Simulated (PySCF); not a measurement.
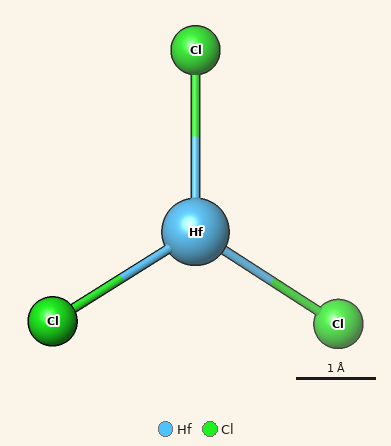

The structure (ball-and-stick view, seen at a tilt). Sticks mark near contacts.

# Frequency calculation of HfCl$_{3}$

- system: HfCl$_{3}$, multiplicity 2
- method: UKS-based PBE0, Hf def2-TZVP with ECP60, Cl def2-TZVP; non-relativistic Hamiltonian with a scalar-relativistic core potential; density fitting (PySCF 2.14.0)

## The input
```python
from pyscf import gto, scf, dft
mol = gto.M(atom='''
Hf     0.000000    -0.000000    -0.000000
Cl     2.325150    -0.000000    -0.000000
Cl    -1.162575     2.013639     0.000000
Cl    -1.162575    -2.013639    -0.000000''',
    basis={'Hf': 'def2-TZVP', 'Cl': 'def2-TZVP'},
    ecp={'Hf': 'def2-TZVP'},
    charge=0, spin=1)
mf = dft.UKS(mol, xc='PBE0')
mf.grids.atom_grid = (75, 302)
aux = {'Hf': 'def2-universal-JKFIT', 'Cl': 'def2-universal-JKFIT'}
mf = mf.density_fit(auxbasis=aux)
mf.conv_tol = 1e-09
mf.diis_space = 10
mf.max_cycle = 60
mf.verbose = 4
mf.kernel()
```

The script is an equivalent of the set-up of the self-consistent field. The run itself was carried out by a driver, which started from the orbitals of the step before it where there was one and computed the further properties.

Run as:
```bash
OMP_NUM_THREADS=4 python axn.py task.json out
```

## Log
```
init E= -1428.40748181607
  alpha nocc = 32  HOMO = -0.227089203742395  LUMO = -0.0648287007955935
  beta  nocc = 31  HOMO = -0.354803485636394  LUMO = -0.0918883971317333
  HOMO = -0.227089203742  LUMO = -0.0918883971317  gap/eV = 3.67900
cycle= 1 E= -1428.40748181607  delta_E= -6.37e-12  |g|= 8.56e-07  |ddm|= 1.34e-06
  alpha nocc = 32  HOMO = -0.227088852070139  LUMO = -0.0648283594980384
  beta  nocc = 31  HOMO = -0.354803437774984  LUMO = -0.0918880885449615
  HOMO = -0.22708885207  LUMO = -0.091888088545  gap/eV = 3.67900
Extra cycle  E= -1428.40748181607  delta_E= 5e-12  |g|= 1.39e-06  |ddm|= 1.99e-06
converged SCF energy = -1428.40748181607  <S^2> = 0.75279666  2S+1 = 2.0027947
```

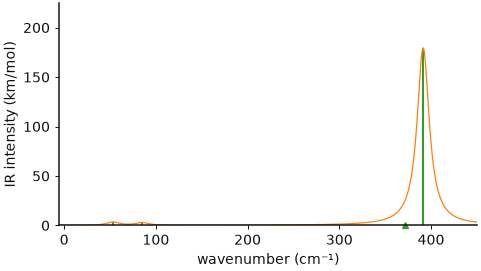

Harmonic infrared spectrum, unscaled: sticks (degenerate modes added up, dark ones marked on the axis) with a Lorentzian envelope of 16 cm⁻¹ full width, scaled to the tallest stick. 6 modes from 53 to 391 cm⁻¹, none imaginary. The strongest line is at 391 cm⁻¹ (180 km/mol). All modes, in cm⁻¹ (km/mol): 53 (3.3), 85 (1.4), 85 (1.4), 372 (0.0), 391 (90), 391 (90).

## Results in brief

| quantity | value |
| --- | --- |
| outcome | converged |
| total energy | −1428.407482 hartree |
| ⟨S²⟩ | 0.753 |
| zero-point energy | 0.003140 hartree |
| dipole moment | 0.00 D |
| wavenumbers, lowest and highest | 53 and 391 cm⁻¹ |
| hardware | 4 threads of Arm Neoverse V1, 24 GiB of memory available, shared host |
| wall time | 73 s (CPU time 3.6 min) |
| peak memory | 1.5 GiB |
